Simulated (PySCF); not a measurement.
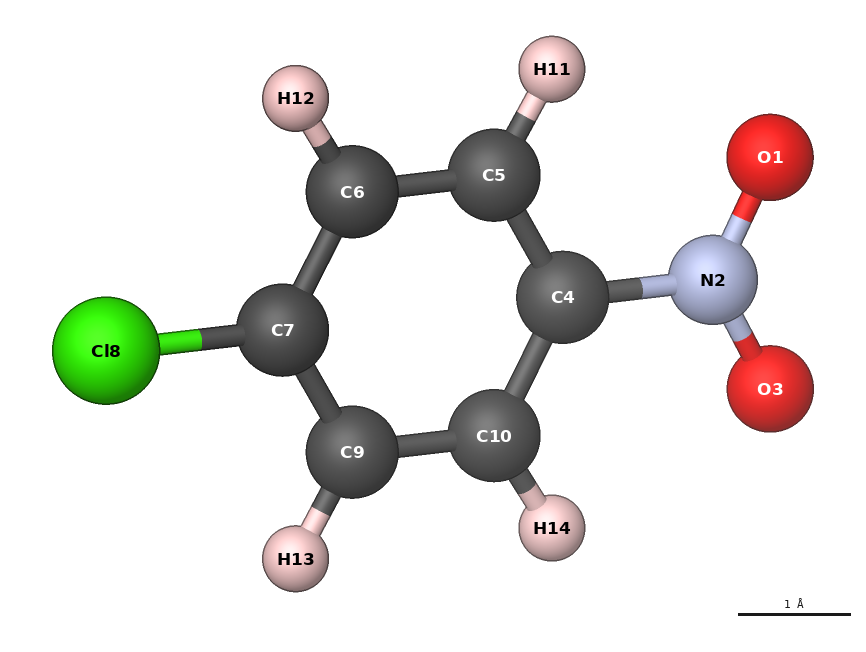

The view is orthographic, and the bar gives the scale. Computed geometry: PBE0-D3(BJ)/def2-TZVP optimisation. No frequency run is at hand to confirm it as a minimum.

Reconstruct the coordinates (Å) as seen: x to the right, y up, z towards the viewer, origin at the mean of the atomic positions.

```xyz
14
C6H4ClNO2
O    2.68   1.35  -0.83
N    2.17   0.25  -0.90
O    2.68  -0.72  -1.40
C    0.82   0.10  -0.34
C    0.21   1.19   0.24
C   -1.06   1.04   0.77
C   -1.69  -0.20   0.70
Cl  -3.26  -0.38   1.36
C   -1.06  -1.29   0.11
C    0.21  -1.14  -0.41
H    0.73   2.14   0.27
H   -1.57   1.88   1.23
H   -1.57  -2.24   0.07
H    0.73  -1.97  -0.88
```

Timing: the PBE0-D3(BJ)/def2-TZVP geometry optimisation behind this (14 atoms in its input) needed 19 min of wall time on 2 threads of AMD EPYC, with a peak memory of 2.7 GiB. The host was shared, so the time is rough.
